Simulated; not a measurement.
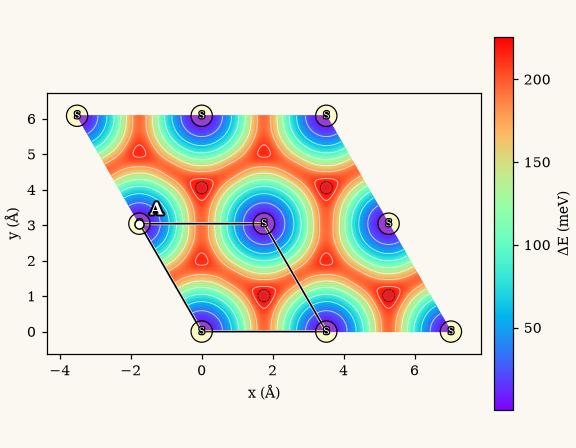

Cl on a two-dimensional sheet of HfS₂ of the 1H type (12 atoms of substrate and one adsorbate in a 2 × 2 cell). Cl is moved over the surface cell at a fixed height above a rigid substrate; the origin of the map has the adsorbate above S5; the height is held at 3.00 Å. Places are given modulo a cell vector. The map is drawn in real space over the plane of the surface. Grid: 6 × 6 points; 10 points were computed and 26 follow by symmetry. Places are given in fractions of the 1 × 1 surface cell. All energies are given in meV relative to the lowest grid point. At a fixed height the lowest place need not be the adsorption site. Computed with an electronic-structure code, DFT PBE+D3(BJ), scalar-relativistic, plane waves, PAW. Settings: cutoff 420 eV, k-mesh 6×6×1, gaussian smearing 0.05 eV, spin-polarised.

In the figure: a smooth colour map with a few white contour lines, labelled circles for the atoms of the top layer and small ones for the second layer, the outline of one cell of the 2 × 2 shown, the point A. Between grid points the surface is interpolated.

Q: What is the easiest way out of the well at A, and how high is the barrier?

A: The easiest path leads from the well at the top site over a surface S atom, (0/6, 0/6) of the cell vectors to its copy one period on. Its highest point lies about 194 meV above the bottom of the first well on the interpolated surface, at about (0.46, 0.92) of the cell vectors. This is the barrier on the constrained surface; relaxing the other coordinates would change it.

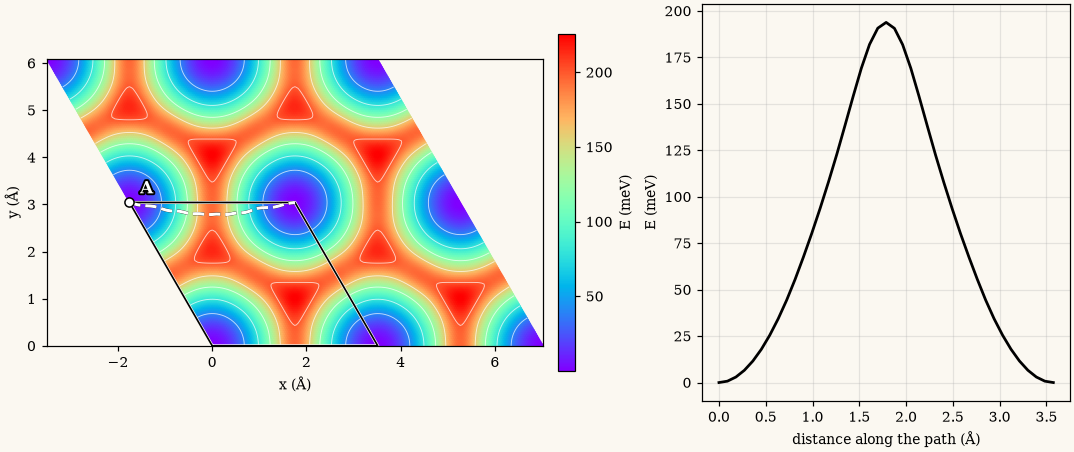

Drawn: a smooth colour map with a few white contour lines, a line along the lowest path, the outline of one cell of the 2 × 2 shown, the energy along the path at the right. Between grid points the surface is interpolated.

PAW datasets: the set soft_1.

The run behind this (13 atoms in its input) needed 19 min (wall time) on 2 threads of Intel Xeon 6975P-C (Granite Rapids). Command: `dft run input.yaml --threads 2 --pin off --max-ram 6144MiB --backend cpu --events-out ev --progress --plain --runs-dir out`. The host was shared with other jobs. The program was a development build.
